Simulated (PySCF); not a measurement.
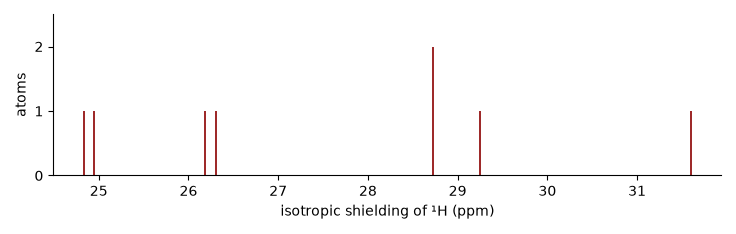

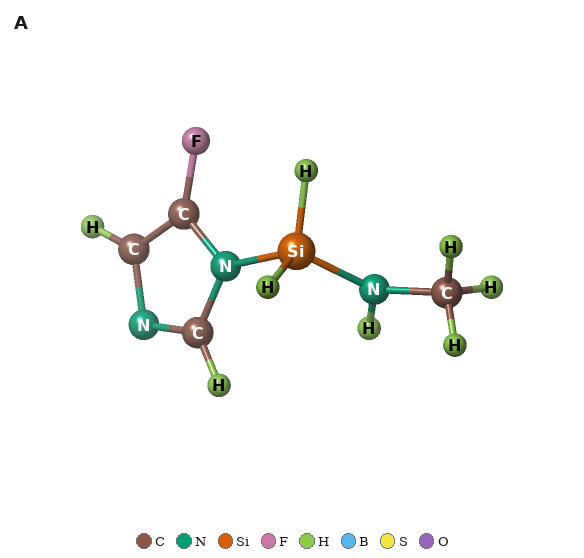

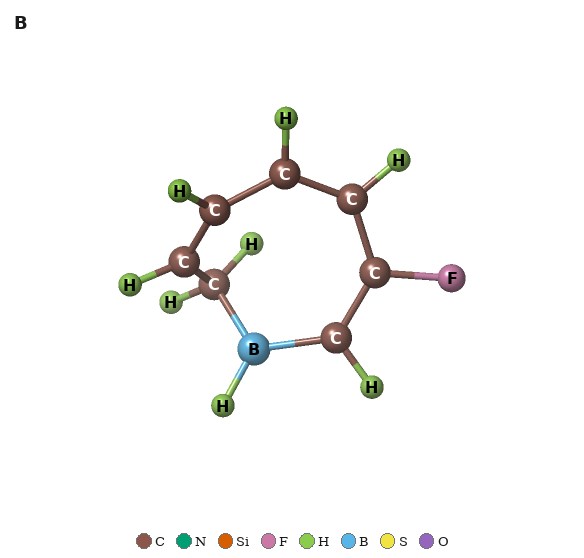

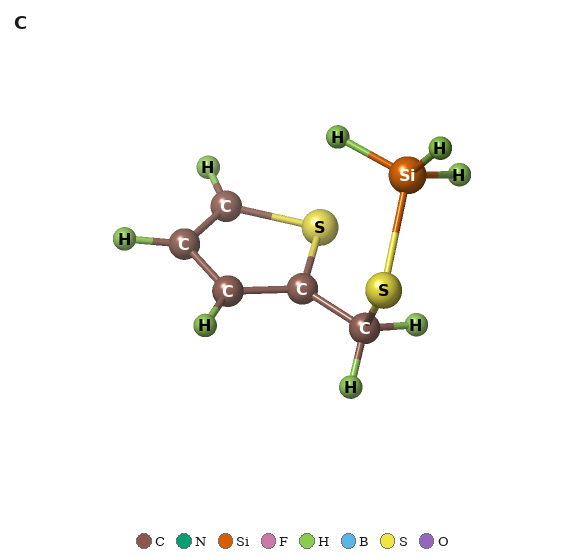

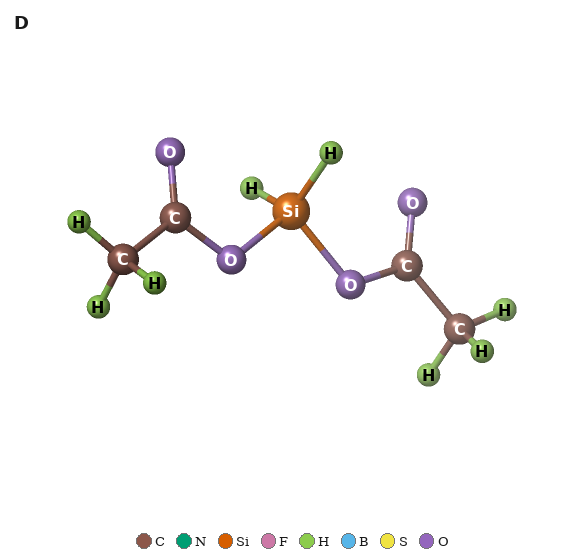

The sticks are computed shieldings of one of the molecules, for one fixed geometry (GFN2-xTB) with near-equal lines merged to their mean. Low shielding means a high chemical shift. Method: GIAO PBE0/pcSseg-1 NMR shielding, non-relativistic, gas phase (PySCF 2.14.0).

Match the spectrum to a structure.

A, `CN[SiH2]n1cncc1F`. Its 8 H atoms give lines at 24.83, 24.95, 26.18, 26.30, 28.73 (2 atoms), 29.25, 31.60 ppm.

The geometry is semi-empirical. Around B, Si such bond lengths and angles can be off by a tenth of an ångström or more and by several degrees, and values that hang on the shape move with them.

Run times: 4 timed runs behind this (PBE0/pcSseg-1 NMR shielding; inputs of 16 to 17 atoms) took 33 to 42 s of wall time each, on one thread of Arm Neoverse V1 or Arm Neoverse V2. The hosts were shared, so the times are rough.
